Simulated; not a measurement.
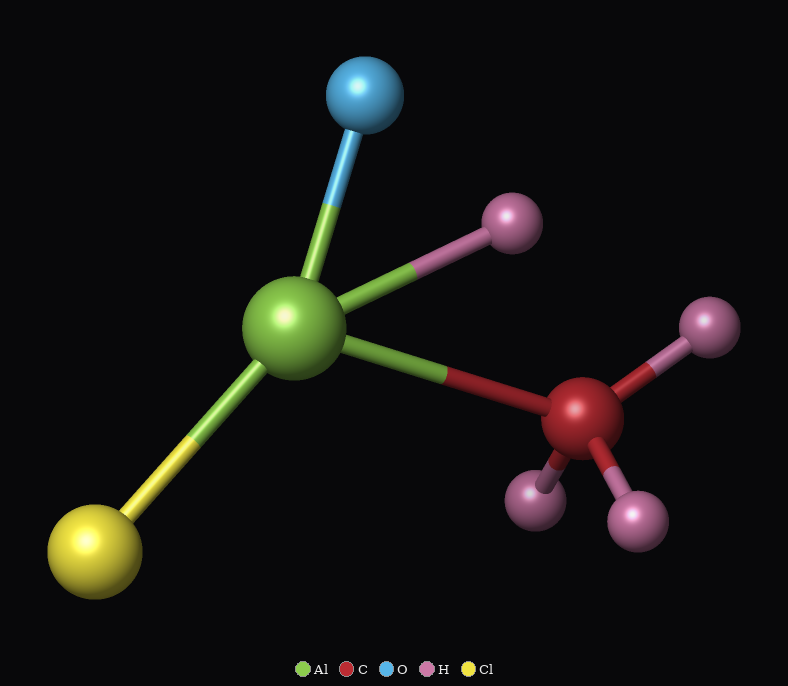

Figure made from data computed with an electronic-structure code.

Ball-and-stick drawing of a structure.

Geometry: start.

Identify the structure.

Formula CH4AlClO.

Run time: the PBE0-D4/def2-SVP run behind this (8 atoms in its input) needed 33 s (wall time) on 4 threads of Arm Neoverse V1. The host was shared, and the program was a development build.
